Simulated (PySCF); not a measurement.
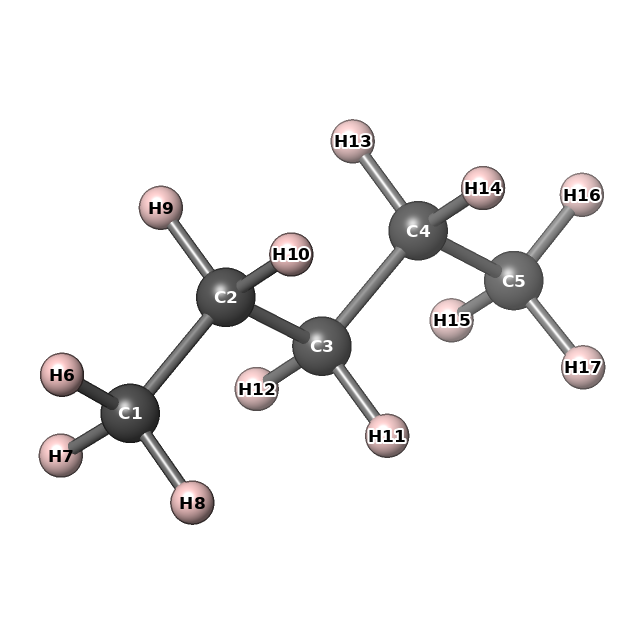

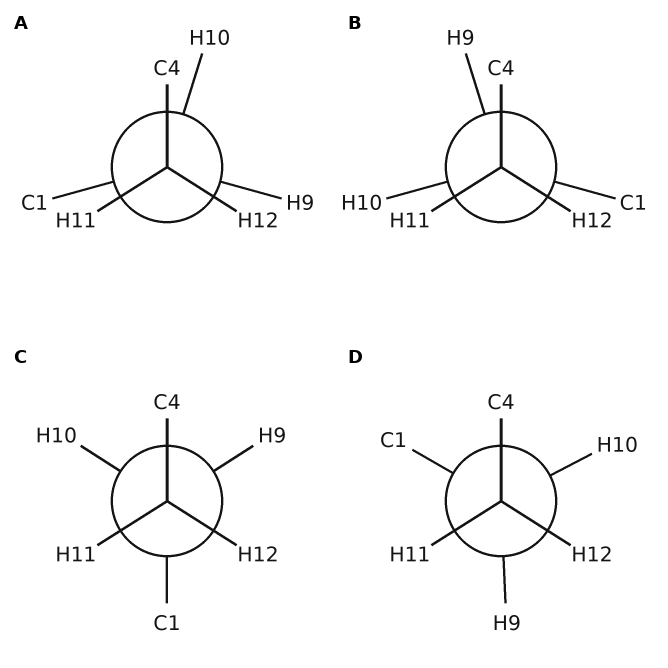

Atoms fade into the background with distance from the viewer. Bonds that would overlap in a projection are set slightly apart. Computed geometry: PBE0-D3(BJ)/def2-SVP optimisation. No frequency run is at hand to confirm it as a minimum.

Q: Which Newman projection shows the view along C3–C2, with C3 in front?

A: C. The torsion angle C4–C3–C2–C1 is 180°, antiperiplanar (anti).

Timing: the PBE0-D3(BJ)/def2-SVP geometry optimisation behind this (17 atoms in its input) took 13 s of wall time on one thread of AMD EPYC 9R45, with a peak memory of 0.5 GiB. The host was shared with other jobs.
